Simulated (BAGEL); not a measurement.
# PBE0/6-311+G(d,p) (density fitting with qzvpp-jkfit) run of BN2H3O (SMILES NBN=O)

What is the energy change on altering one bond length of BN2H3O at PBE0/6-311+G** (density fitting with qzvpp-jkfit)? 

The calculation is run with BAGEL 1.2.2.

1 further run of the same task is left out (set aside as unsound or not needed).

## Step 1: Starting point

The species is BN2H3O (7 atoms), meant as a singlet with charge 0. As SMILES, `NBN=O`. The shape is that of a GFN2-xTB optimisation. This is one conformer, not always the lowest.

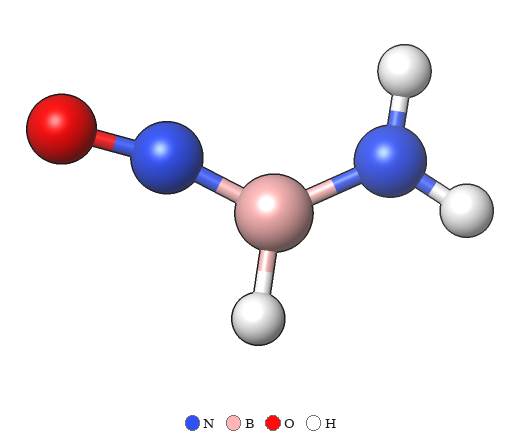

The structure, seen from a chosen angle (nitrogen blue, boron pink, oxygen red, hydrogen white).

## Step 2: A single-point energy at PBE0/6-311+G(d,p) (density fitting with qzvpp-jkfit)

Input file dft.json:

```json
{ "bagel": [

{
  "title": "molecule",
  "basis": "6-311+gss.json",
  "df_basis": "qzvpp-jkfit",
  "angstrom": true,
  "geometry": [
    { "atom": "N", "xyz": [      -0.784880,       0.812420,      -0.165400 ] },
    { "atom": "B", "xyz": [       0.263760,      -0.125890,      -0.272270 ] },
    { "atom": "N", "xyz": [       0.680290,      -1.001610,       0.632390 ] },
    { "atom": "O", "xyz": [       1.269260,      -1.825240,       1.286200 ] },
    { "atom": "H", "xyz": [      -1.026970,       1.440160,      -0.906780 ] },
    { "atom": "H", "xyz": [      -1.286590,       0.975180,       0.686960 ] },
    { "atom": "H", "xyz": [       0.885130,      -0.275010,      -1.261110 ] }
  ]
},

{
  "title": "ks",
  "xc_func": "pbe0"
},

{
  "title": "print",
  "file": "orbitals.molden",
  "orbitals": true
}

]}
```

The basis set 6-311+G** is read from a file made from the Basis Set Exchange's data (not shown).

Run with:

```
BAGEL_NUM_THREADS=1 BAGEL dft.json > dft.out
```

The program printed:

```text
* using 1 threads per process

  ===============================================================
  ===============================================================

  *** Geometry ***

  { "atom" : "N", "xyz" : [     -1.483208,      1.535251,     -0.312561 ] },
  { "atom" : "B", "xyz" : [      0.498434,     -0.237898,     -0.514516 ] },
  { "atom" : "N", "xyz" : [      1.285562,     -1.892769,      1.195044 ] },
  { "atom" : "O", "xyz" : [      2.398554,     -3.449204,      2.430566 ] },
  { "atom" : "H", "xyz" : [     -1.940692,      2.721508,     -1.713566 ] },
  { "atom" : "H", "xyz" : [     -2.431303,      1.842823,      1.298166 ] },
  { "atom" : "H", "xyz" : [      1.672653,     -0.519694,     -2.383153 ] },

  Number of auxiliary basis functions:      360

  Since a DF basis is specified, we compute 2- and 3-index integrals:
    o Being stored without compression. Storage requirement is 0.032 GB

  Number of basis functions:      106
  Number of electrons      :       30

    * METHOD: MOLECULE                             0.13

  *** Kohn-Sham DFT ***

    * Removing 11722 points whose weight is below 1.00e-10
    * Grid points: 92620

  === Nuclear Repulsion ===
   100.8775602462

       - DIIS with orbital gradients will be used.

  === KS iteration (pbe0 / 6-311+gss.json) ===
      0       -168.82795696          0.22643714           0.26
      1       -171.08343435          0.12993489           0.26
      2       -143.07485276          0.21777830           0.26
      3       -198.48867297          0.13403642           0.26
      4       -187.06378735          0.16423719           0.26
      5       -201.09857646          0.12236792           0.26
      6       -201.67064113          0.11610353           0.26
      7       -172.72939652          0.16572266           0.26
      8       -209.54609892          0.04867375           0.26
      9       -210.79426852          0.03431889           0.26
     10       -211.10209554          0.00953446           0.26
     11       -211.12806977          0.00733501           0.26
     12       -211.12670849          0.00694886           0.26
     13       -211.14337339          0.00158100           0.26
     14       -211.14424815          0.00032919           0.26
     15       -211.14428066          0.00015237           0.26
     16       -211.14428800          0.00001333           0.26
     17       -211.14428809          0.00001184           0.26
     18       -211.14428815          0.00000704           0.26
     19       -211.14428818          0.00000176           0.26
     20       -211.14428820          0.00000131           0.26
     21       -211.14428821          0.00000074           0.26
     22       -211.14428821          0.00000019           0.26
     23       -211.14428821          0.00000011           0.26
     24       -211.14428821          0.00000009           0.26
     25       -211.14428821          0.00000004           0.26
     26       -211.14428821          0.00000002           0.26
     27       -211.14428821          0.00000001           0.26
    * SCF iteration converged.

    * Permanent dipole moment:
           (    0.528685,    -0.717903,     0.228443) a.u.

    * METHOD: KS                                   7.70

    * METHOD: PRINT                                0.02

  ===============================================================
```

Wall time 8.1 s (1 thread of Arm Neoverse V2, shared host); peak memory 0.44 GiB.

## Step 3: The distorted shape, same level

Input file input.json:

```json
{ "bagel" : [

{
  "title" : "molecule",
  "basis" : "6-311+gss.json",
  "df_basis" : "qzvpp-jkfit",
  "angstrom" : "true",
  "geometry" : [
    { "atom" : "N", "xyz" : [   -0.961583,    1.059526,   -0.361557 ] },
    { "atom" : "B", "xyz" : [    0.087057,    0.121216,   -0.468427 ] },
    { "atom" : "N", "xyz" : [    0.503587,   -0.754504,    0.436233 ] },
    { "atom" : "O", "xyz" : [    1.269260,   -1.825240,    1.286200 ] },
    { "atom" : "H", "xyz" : [   -1.203673,    1.687266,   -1.102937 ] },
    { "atom" : "H", "xyz" : [   -1.463293,    1.222286,    0.490803 ] },
    { "atom" : "H", "xyz" : [    0.708427,   -0.027904,   -1.457267 ] }
  ]
},
{ "title" : "ks", "xc_func" : "pbe0" },
{ "title" : "print", "file" : "orbitals.molden", "orbitals" : "true" }

]}
```

The basis set 6-311+G** is read from a file made from the Basis Set Exchange's data (not shown).

Run with:

```
BAGEL_NUM_THREADS=1 BAGEL input.json > input.out
```

The program printed:

```text
* using 1 threads per process

  ===============================================================
  ===============================================================

  *** Geometry ***

  { "atom" : "N", "xyz" : [     -1.817129,      2.002214,     -0.683244 ] },
  { "atom" : "B", "xyz" : [      0.164514,      0.229065,     -0.885199 ] },
  { "atom" : "N", "xyz" : [      0.951642,     -1.425806,      0.824361 ] },
  { "atom" : "O", "xyz" : [      2.398554,     -3.449204,      2.430566 ] },
  { "atom" : "H", "xyz" : [     -2.274612,      3.188471,     -2.084249 ] },
  { "atom" : "H", "xyz" : [     -2.765223,      2.309786,      0.927483 ] },
  { "atom" : "H", "xyz" : [      1.338733,     -0.052731,     -2.753836 ] },

  Number of auxiliary basis functions:      360

  Since a DF basis is specified, we compute 2- and 3-index integrals:
    o Being stored without compression. Storage requirement is 0.032 GB

  Number of basis functions:      106
  Number of electrons      :       30

    * METHOD: MOLECULE                             0.13

  *** Kohn-Sham DFT ***

    * Removing 11324 points whose weight is below 1.00e-10
    * Grid points: 93018

  === Nuclear Repulsion ===
    93.1344918857

       - DIIS with orbital gradients will be used.

  === KS iteration (pbe0 / 6-311+gss.json) ===
      0       -170.88318065          0.22451229           0.26
      1       -173.98385960          0.12708423           0.26
      2       -152.25924466          0.18797624           0.26
      3       -202.08298096          0.11612846           0.26
      4       -203.07356898          0.11449215           0.26
      5       -204.42314318          0.09527442           0.26
      6       -204.92954623          0.09302242           0.26
      7       -175.20687066          0.16020673           0.26
      8       -209.36377175          0.05506827           0.26
      9       -210.65497246          0.03573013           0.26
     10       -210.78171764          0.02864817           0.26
     11       -210.70687256          0.03069055           0.26
     12       -211.01388459          0.00800664           0.26
     13       -211.03485409          0.00206852           0.26
     14       -211.03618602          0.00028567           0.26
     15       -211.03621684          0.00006899           0.26
     16       -211.03621896          0.00003655           0.26
     17       -211.03621957          0.00001314           0.26
     18       -211.03621972          0.00001026           0.26
     19       -211.03621989          0.00000363           0.26
     20       -211.03621991          0.00000491           0.26
     21       -211.03621996          0.00000224           0.26
     22       -211.03621998          0.00000148           0.26
     23       -211.03622000          0.00000095           0.26
     24       -211.03622000          0.00000025           0.26
     25       -211.03622000          0.00000011           0.26
     26       -211.03622000          0.00000008           0.26
     27       -211.03622000          0.00000003           0.26
     28       -211.03622000          0.00000001           0.26
    * SCF iteration converged.

    * Permanent dipole moment:
           (    0.755632,    -1.128062,     0.626447) a.u.

    * METHOD: KS                                   7.95

    * METHOD: PRINT                                0.02

  ===============================================================
```

Run time: 8.4 s. Hardware: 1 thread of Arm Neoverse V2, shared host; peak memory 0.45 GiB.

## Step 4: Outcome

At PBE0/6-311+G** (density fitting with qzvpp-jkfit):

| quantity | value |
| --- | --- |
| first shape: total energy | -211.14429 Eh |
| first shape: dipole moment | 2.34 D |
| first shape: HOMO energy | -6.06 eV |
| first shape: LUMO energy | -3.14 eV |
| first shape: HOMO–LUMO gap | 2.92 eV |
| distorted shape: total energy | -211.03622 Eh |
| distorted shape: dipole moment | 3.80 D |
| distorted shape: HOMO energy | -7.36 eV |
| distorted shape: LUMO energy | -4.77 eV |
| distorted shape: HOMO–LUMO gap | 2.59 eV |
| energy change with the N3–O4 bond stretched from 1.205 to 1.567 Å | 2.941 eV |

In words: With the N3–O4 bond stretched from 1.205 to 1.567 Å the energy rises by 2.94 eV (284 kJ/mol). The first shape isn't relaxed at this level, so the change isn't measured from a minimum.
